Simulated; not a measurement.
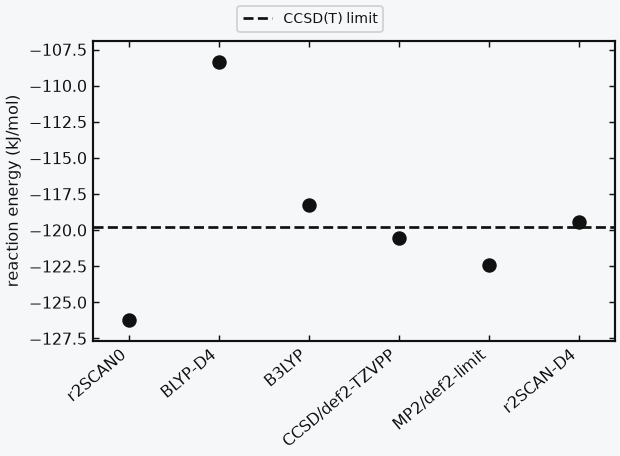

Electronic reaction energy of CH₄FNTe (NC(F)[TeH]) + SiH₃F (F[SiH3]) → SiH₃TeF (F[SiH2][TeH]) + CH₄FN (NCF) (SMILES in brackets) at several levels (functionals in def2-TZVPP unless a basis is named), isolated molecules at PBE0-D4 triple-zeta geometries, minima by their frequencies, no zero-point or thermal terms. The line is frozen-core CCSD(T) at the basis limit (MP2 extrapolated from triple and quadruple zeta, plus CCSD(T) less MP2 in a smaller set). No dispersion term is added to r2SCAN0 and B3LYP. The distance of CCSD/def2-TZVPP to the limit includes basis error. Core potentials past Kr.

What range do the values span, the line included?

Answer. From −126.2 kJ/mol (r2SCAN0) to −108.4 kJ/mol (BLYP-D4).

Which level comes closest to the line (CCSD(T) limit), and which misses most?

Answer. Closest r2SCAN-D4 (−119.5 kJ/mol), against −119.8 kJ/mol; farthest BLYP-D4 (−108.4 kJ/mol).

Note: outer-core shells are correlated without core-valence functions, which makes the correlated values less sure; spin-orbit coupling is left out, and with Te it can shift these values.
